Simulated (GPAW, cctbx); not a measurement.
# Sr₃SnO: does the functional change the density? PBE, LDA, RPBE and r²SCAN

Sr₃SnO, cubic, space group Pm3̄m (No. 221), with a = 5.181 Å. The same cell was run with PBE, LDA, RPBE and r²SCAN in GPAW, and the bars show how far three structure factors of the conventional cell lie from those by PBE. The geometry is the one relaxed with PBE. Core electrons are frozen as in free atoms, for r²SCAN as in those by PBE.

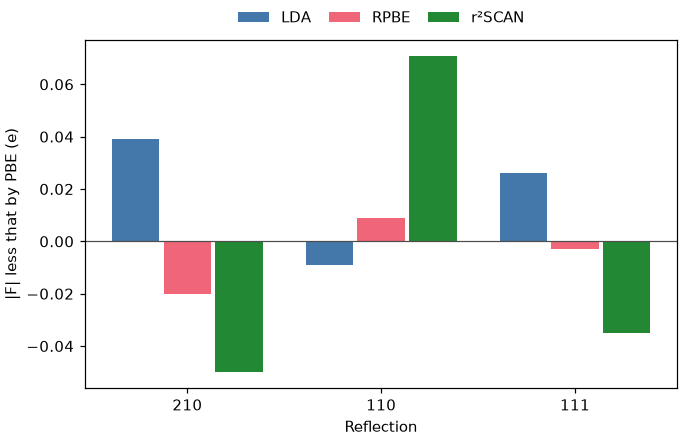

| functional | F(210) (e) | F(110) (e) | F(111) (e) |
| --- | --- | --- | --- |
| PBE | 4.249 | 18.505 | 130.025 |
| LDA | 4.288 | 18.496 | 130.051 |
| RPBE | 4.229 | 18.514 | 130.022 |
| r²SCAN | 4.199 | 18.576 | 129.990 |

The largest difference is 0.071 e, by r²SCAN on 110. For comparison, bonding itself changes |F| of 110 by 0.493 e with PBE, so the choice of functional is a small correction to it.

Unless a measurement is named, the values are calculated.

Measured cost of the runs behind these results (Sr3SnO), on shared hosts:

| program | run | level | atoms | k-mesh | cutoff | hardware | runs | wall time |
| --- | --- | --- | --- | --- | --- | --- | --- | --- |
| GPAW | SCF and density | PBE | 5 | 5×5×5 | 550 eV | 4 MPI ranks of Arm Neoverse N1 | 1 | 20 s |
| cctbx | structure factors | – | – | – | – | 1 thread of Arm Neoverse N1 | 4 | 0.42 to 0.47 s each |
| GPAW | SCF and density | LDA | 5 | 5×5×5 | 550 eV | 4 MPI ranks of Arm Neoverse N1 | 1 | 17 s |
| GPAW | SCF and density | RPBE | 5 | 5×5×5 | 550 eV | 4 MPI ranks of Arm Neoverse N1 | 1 | 19 s |
| GPAW | SCF and density | r2SCAN | 5 | 5×5×5 | 550 eV | 4 MPI ranks of Arm Neoverse N1 | 1 | 1.9 min |

Each time is that of one step. Some steps read the files of earlier runs, which need not all be listed here.
